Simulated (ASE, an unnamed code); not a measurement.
# Twisted 1T-MgBr2 bilayer, 13.17° (114 atoms): support functions against a reference, part 2 of 2

Aim: test how closely localised support functions follow the reference on twisted 1T-MgBr2 bilayer, 13.17° (114 atoms), and at what cost. A setting counts as converged where the r.m.s. difference of forces stays under 1 % of the r.m.s. force.

unnamed code; Kohn-Sham DFT, PBE+D3(BJ), PAW (set soft_2), plane waves.

The cell: 38 Mg and 76 Br. Beside vacuum, support functions can miss their usual error bounds without a warning. Sampling is at Γ alone, for a cell whose shortest periodic width is 14 Å.

So far. Step 2 (Plane-wave single point): The stored curve holds about 608 of the 912 electrons; the rest, give or take the few that broadening carries across the Fermi level, lie in deeper levels below its range.

**3. Local order**

Bonds and neighbours are counted at the geometry of the runs.

Normalised to the volume that the atoms fill. Pair distribution functions g(r), in bins of 0.2 Å:

| r (Å) | total | Br-Br | Br-Mg | Mg-Mg |
| --- | --- | --- | --- | --- |
| 2.60 | 5.20 | 0.00 | 11.65 | 0.00 |
| 2.80 | 0.07 | 0.00 | 0.15 | 0.00 |
| 3.00 | 0.00 | 0.00 | 0.00 | 0.00 |
| 3.20 | 0.06 | 0.15 | 0.00 | 0.00 |
| 3.40 | 0.12 | 0.26 | 0.00 | 0.00 |
| 3.60 | 0.14 | 0.31 | 0.00 | 0.00 |
| 3.80 | 5.21 | 8.81 | 0.00 | 11.54 |
| 4.00 | 0.07 | 0.16 | 0.00 | 0.00 |
| 4.20 | 0.09 | 0.21 | 0.00 | 0.00 |
| 4.40 | 0.07 | 0.15 | 0.00 | 0.00 |
| 4.60 | 1.84 | 0.16 | 3.98 | 0.00 |
| 4.80 | 0.19 | 0.13 | 0.29 | 0.00 |
| 5.00 | 0.18 | 0.13 | 0.27 | 0.00 |
| 5.20 | 0.22 | 0.22 | 0.27 | 0.00 |
| 5.40 | 0.81 | 1.55 | 0.27 | 0.00 |
| 5.60 | 0.16 | 0.09 | 0.27 | 0.00 |
| 5.80 | 0.15 | 0.14 | 0.19 | 0.00 |
| 6.00 | 2.23 | 0.10 | 4.91 | 0.00 |
| 6.20 | 0.27 | 0.33 | 0.19 | 0.38 |
| 6.40 | 0.29 | 0.30 | 0.23 | 0.50 |
| 6.60 | 2.45 | 4.23 | 0.23 | 4.21 |
| 6.80 | 0.24 | 0.29 | 0.16 | 0.38 |
| 7.00 | 0.27 | 0.26 | 0.22 | 0.48 |
| 7.20 | 0.28 | 0.35 | 0.21 | 0.31 |
| 7.40 | 0.23 | 0.25 | 0.16 | 0.43 |
| 7.60 | 1.23 | 1.71 | 0.27 | 3.19 |
| 7.80 | 0.33 | 0.30 | 0.36 | 0.36 |

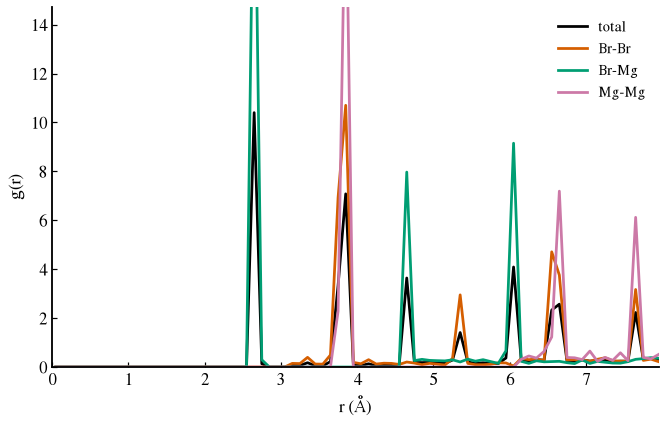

Pair distribution functions, with peaks cut at 14.

Bonds by pair of elements; cutoffs follow the first minimum of g(r), held within bounds set by covalent radii, and pairs that aren't listed don't count as bonded:

```csv
pair A-B,cutoff (Å),bonds,mean length (Å),spread (Å),shortest (Å),B about A,A about B
Br-Mg,3.08,228,2.67,0.015,2.63,3,6
```

How many atoms have how many bonded neighbours:

```
element  mean   3   6
     Br     3  76   0
     Mg     6   0  38
```

Bond angles (no mean is given where the spread exceeds 20°):

```csv
angle,count,mean (°),spread (°)
Br-Mg-Br,570,-,-
Mg-Br-Mg,228,91.5,0.4
```

By these cutoffs all Br atoms have 3 and all Mg atoms have 6 bonded neighbours.

The surroundings of Br41, which bears the longest force, nearest first, numbered as they follow in the input and with coordinates relative to it.

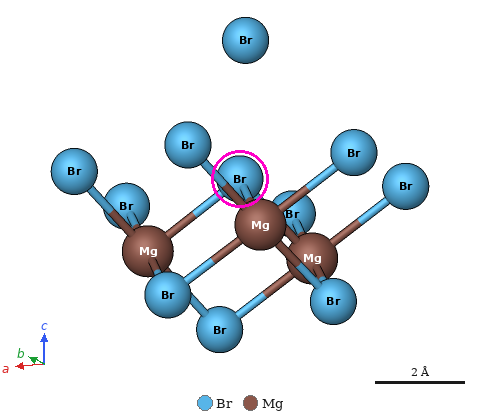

The atoms of the table, within 3.8 Å (arrows a, b, c point along x, y, z); some may hide others; the central atom is ringed.

| atom | x | y | z | distance (Å) | bonds | Löwdin charge (e) | Fx | Fy | Fz (eV/Å) |
| --- | --- | --- | --- | --- | --- | --- | --- | --- | --- |
| Br41 | 0.00 | 0.00 | 0.00 | 0.00 | 3 | -0.61 | 0.073 | -0.134 | -0.581 |
| Mg52 | -1.31 | 1.75 | -1.52 | 2.66 | 6 | 1.41 | -0.059 | 0.116 | 0.119 |
| Mg7 | 2.17 | 0.24 | -1.52 | 2.67 | 6 | 1.41 | 0.079 | 0.000 | 0.091 |
| Mg40 | -0.87 | -2.03 | -1.51 | 2.68 | 6 | 1.41 | -0.051 | -0.014 | 0.092 |
| Br78 | -0.29 | 0.33 | 3.11 | 3.14 | 3 | -0.61 | -0.071 | 0.036 | 0.563 |
| Br54 | 0.88 | 2.00 | -3.00 | 3.71 | 3 | -0.61 | -0.016 | 0.089 | -0.206 |
| Br30 | -2.20 | -0.26 | -2.98 | 3.71 | 3 | -0.61 | 0.037 | -0.041 | -0.256 |
| Br42 | 1.31 | -1.78 | -3.01 | 3.74 | 3 | -0.61 | -0.003 | -0.027 | -0.135 |
| Br50 | 3.50 | -1.51 | -0.02 | 3.81 | 3 | -0.61 | 0.149 | 0.052 | -0.348 |
| Br53 | -0.44 | 3.79 | -0.01 | 3.82 | 3 | -0.61 | -0.149 | -0.113 | -0.468 |
| Br8 | 3.07 | 2.27 | 0.00 | 3.82 | 3 | -0.61 | -0.047 | 0.073 | -0.561 |
| Br26 | -3.07 | -2.28 | 0.00 | 3.83 | 3 | -0.61 | 0.127 | -0.141 | -0.238 |
| Br29 | -3.52 | 1.52 | -0.01 | 3.83 | 3 | -0.61 | 0.031 | -0.172 | -0.243 |
| Br38 | 0.44 | -3.82 | -0.01 | 3.84 | 3 | -0.61 | 0.126 | 0.012 | -0.172 |

The column of bonds counts only the pairs Br-Mg within 3.08 Å; other neighbours, such as metal atoms beside each other in a compound, aren't counted, and periodic images can show an atom twice.

**4. Support functions medium**

The cell is solved in localised support functions.

This step: Kohn-Sham DFT, PBE+D3(BJ), PAW (set soft_2), localised support functions (medium) (unnamed code).

File input.yaml:

```yaml
crystal:
  lattice:
    - [16.651, 0.0, 0.0]
    - [-8.3255, 14.42019, 0.0]
    - [0.0, 0.0, 21.12]
  atoms:
    [... the 114 atom lines of step 2 ...]
kpoints:
  mp_grid: { grid: [1, 1, 1] }
hamiltonian:
  xc: pbe
  dispersion: d3bj
scf:
  occupations: { method: fixed }
  eigensolver: { kind: { support_functions: { accuracy: medium } } }
  mixing: { beta: 0.2 }
  max_iter: 150
output:
  forces: true
  eigenvalues: true
```

On the command line:

```bash
> dft run input.yaml --threads 8 --pin off --max-ram 15872MiB --backend cpu --events-out ev --progress --plain --runs-dir out
```

Numbers of over 12 decimals in the logs are rounded to 6 here.

The program printed:

```text
Warning: scf.eigensolver.kind.support_functions: disabling space-group detection — the functions' gradient is summed over unrotated k-points, so no spatial operation reduces the k-mesh or symmetrises the density; time reversal is kept, so that k and −k are solved as one point where they differ and the mesh holds both, and exact exchange and, on two spinor components, a DFT+U term hold to it where the run has them: [...]
settings of this run that can trade accuracy for cost: scf.eigensolver.kind.support_functions [...]
[...]
Crystal: 114 atoms, lattice volume = 5071.136 Å³
Basis set: ecut = 420 eV, 99053 PW (Γ), exchange–correlation on 240×240×288 points (8 copies of the dense FFT grid, shifted against one another)
Bands: 548, of which v1, the nominal top of the filled ones, is band 456 counted from 1 (455 counted from 0)
Symmetry: 1 space group operations
k-points: 1
[...]
SCF iter   1: F=—  HF=-284805.325079 eV  |F-HF|=—  |Δ(HF+E_count)|=         —  Δρ=2.05e-2  dr2=4.97e1  ethr=1.00e-1
[...]
SCF iter  16: F=—  HF=-284821.591220 eV  |F-HF|=—  |Δ(HF+E_count)|=   1.00e-3  Δρ=4.68e-6  dr2=5.61e-7  ethr=9.19e-10  κ⁻¹=3.3e-6(r=7)
SCF iter  17: F=-284821.592104 eV  HF=-284821.592105 eV  |F-HF|=2.38e-7  |Δ(HF+E_count)|=   8.84e-4  Δρ=4.15e-6  dr2=5.16e-7  ethr=6.15e-11
SCF 1 converged in 17 iterations: F = -284821.612241 eV  dr2 = 5.16e-7
[...]
SCF converged after 17 iterations
Stability not checked: this state was not tested for a lower state beside it, because the mixer in use, unlike msr1, does not test its closes by its own steps (another_mixer; see scf.mixing.algorithm and scf.lower_state_search)
Free energy (F): -284821.612241 eV
[...]
Internal energy: -284821.612241 eV  (E = F + TS)
E sigma→0 (E₀):  -284821.612241 eV
Fermi energy:    -1.209308 eV
[...]
Σ components = -284821.612241   (vs F -284821.612241, Δ=0.00e0)
--- Forces (eV/Å), atoms counted from 1 ---
  atom   1  Mg     0.00965694     0.10445717     0.00666624
  atom   2  Br     0.04555440     0.00304564    -0.01003626
  atom   3  Br    -0.05534842    -0.04575090    -0.11947446
  atom   4  Mg    -0.06542169    -0.08795306    -0.03321985
[...]
atom 114  Br     0.00613137    -0.02240958     0.02821679
  max |Σ_I F_I| component: 5.65e-4 eV/Å
--- Band table (eV) ---
[...]
```

The job ended after 3.3 min (8 threads of Arm Neoverse V2, shared host; peak memory 7.7 GiB; 26 min of CPU time).

The program notes that the band table was not solved further than the SCF left it and it switched symmetry off.

Keys that differ from the reference: support_functions.accuracy = "medium", scf.max_iter = 150 and scf.mixing.beta = 0.2.

Forces differ from the reference by 0.29 meV/Å r.m.s., 0.25 % of their size, well within a tolerance of 1 %; the energy by -0.66 meV/atom. It took 3.3 min and 17 cycles; the reference's time can't be set against it, since the two runs asked for unlike analyses.

**5. Cost against change**

Each row is set against the plane-wave reference (Kohn-Sham DFT, PBE+D3(BJ), PAW (set soft_2), plane waves; r.m.s. force component 0.115 eV/Å). Energies are set beside the reference only for runs with its functional, potentials and electron count. Times are for 8 threads of Arm Neoverse V2, shared host. The reference's time includes the DOS and grids, which some other runs skip.

| run | Δ force, r.m.s. (meV/Å) | share of r.m.s. force (%) | Δ energy (meV/atom) | Δ gap (eV) | cycles | time | host memory (GiB) |
| --- | --- | --- | --- | --- | --- | --- | --- |
| reference | - | - | - | - | 6 | 67 s | 6.8 |
| support functions medium | 0.293 | 0.255 | -0.658 | -4.0e-4 | 17 | 3.3 min | 7.7 |

**6. What came out**

```json
{
 "free energy per atom": "-2498.4345 eV/atom",
 "r.m.s. force component": "0.1151 eV/Å",
 "gap (highest filled to lowest empty level)": "4.535 eV",
 "potential in mid-vacuum, over the Fermi level": "7.116 eV",
 "wall time of the 2 DFT runs": "4.4 min"
}
```

What this shows: Against plane waves at 420 eV, the forces differ by 0.29 meV/Å (0.25 %) with support functions medium. At 114 atoms the run with support functions medium takes roughly 2.9 times the time of plane waves (whose run also made extra analyses, so the like-for-like ratio is larger), in 17 SCF cycles against 6. Differences between support functions and plane waves include what basis error the plane-wave run still has.

The highest filled and lowest empty levels differ by 4.54 eV at Γ alone; the mesh holds the band edges only if they fold onto it, so the gap at this level can be narrower or closed, while semilocal functionals tend to narrow gaps against experiment. The potential stands 7.12 eV above the highest filled level over the upper face and 7.12 eV under the lower one, a reading of the ionisation potential at this level on the run's k-points. Counting bonds as in the table, all Br atoms have 3 and all Mg atoms have 6 bonded neighbours.

Caveats: The geometry was built by rule, was displaced at random and isn't relaxed at this level: its force components are 0.12 eV/Å r.m.s.

[Logs are printed without paths, hosts, clocks, repeated set-up lines and the standing remarks that a program may print on its own settings, such as how far it seeks lower states.]

[Hosts, paths, dates, database ids (printed as entryN), source tags and the programs' standing remarks are cut or masked in the printed files.]
